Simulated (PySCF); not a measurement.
C7H16AlP

```yaml
atoms:
  - { symbol: C, position_ang: [3.1241, -0.3769, 1.1785] }
  - { symbol: C, position_ang: [2.0662, -0.4644, 0.1083] }
  - { symbol: C, position_ang: [1.5271, 0.8068, -0.4727] }
  - { symbol: P, position_ang: [0.3241, -0.0852, 0.6002] }
  - { symbol: Al, position_ang: [-0.2749, 2.1926, 1.4018] }
  - { symbol: C, position_ang: [-0.7240, -0.8979, -0.6938] }
  - { symbol: C, position_ang: [-1.8324, 0.0657, -1.1601] }
  - { symbol: C, position_ang: [-2.8238, -0.6738, -0.2535] }
  - { symbol: C, position_ang: [-1.8067, -1.8107, -0.0896] }
  - { symbol: H, position_ang: [2.8817, 0.4224, 1.8771] }
  - { symbol: H, position_ang: [3.1983, -1.3124, 1.7295] }
  - { symbol: H, position_ang: [4.0943, -0.1629, 0.7298] }
  - { symbol: H, position_ang: [2.1874, -1.2976, -0.5794] }
  - { symbol: H, position_ang: [1.9218, 1.7351, -0.0674] }
  - { symbol: H, position_ang: [1.3262, 0.8458, -1.5361] }
  - { symbol: H, position_ang: [-1.6444, 1.7841, 2.0457] }
  - { symbol: H, position_ang: [1.0198, 2.3267, 2.2869] }
  - { symbol: H, position_ang: [-0.3166, 3.0854, 0.1059] }
  - { symbol: H, position_ang: [-0.0980, -1.3409, -1.4731] }
  - { symbol: H, position_ang: [-1.6685, 1.1201, -0.9221] }
  - { symbol: H, position_ang: [-2.0631, -0.0334, -2.2198] }
  - { symbol: H, position_ang: [-3.7793, -0.9398, -0.6997] }
  - { symbol: H, position_ang: [-2.9945, -0.1398, 0.6794] }
  - { symbol: H, position_ang: [-2.0252, -2.6726, -0.7182] }
  - { symbol: H, position_ang: [-1.6305, -2.1522, 0.9303] }
```

Geometry: GFN2-xTB.

These are results of PBE0/pcSseg-1, SCF density, gas phase, non-relativistic in PySCF, not measurements.

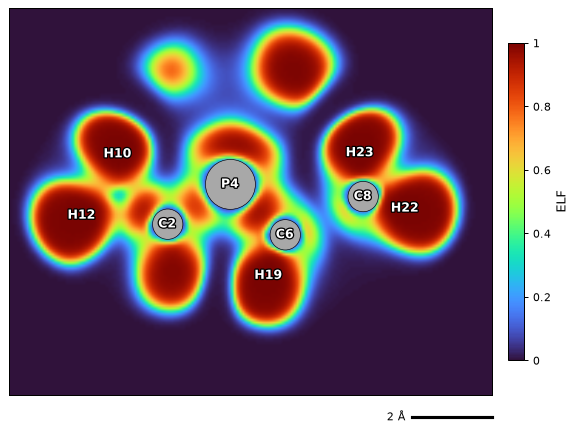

Figure 1. Electron localisation function on the plane of atoms H22, C8 and H23. Grey discs cover the atomic cores.

Q: Interpret the plot.

A: Atoms in the plane: C, P and H.
C–P (1.85 Å): the ELF peaks at about 0.85 between the atoms: localised, covalent bonding.
C–H (1.09 Å): the ELF climbs to about 1 towards the hydrogen, as it does in any bond to H: a covalent bond by its length.

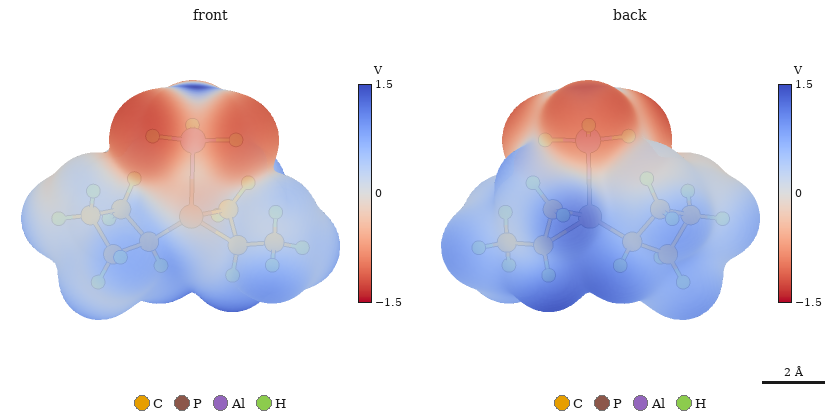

Figure 2. The electrostatic potential painted on the density surface at 0.002 e/bohr³, seen from the front and from behind; the colour scale runs from red (negative) to blue (positive).

Q: Where is the surface potential most negative and most positive?

A: The most negative region (about −1.2 V) lies over H16, the most positive (about +1.3 V) over Al5 and H13.

Q: How polar is the molecule by this calculation?

A: Its dipole moment is 4.94 D.

The PBE0/pcSseg-1 NMR shielding run behind this (25 atoms in its input) took 4.1 min of wall time on one thread (processor not recorded).
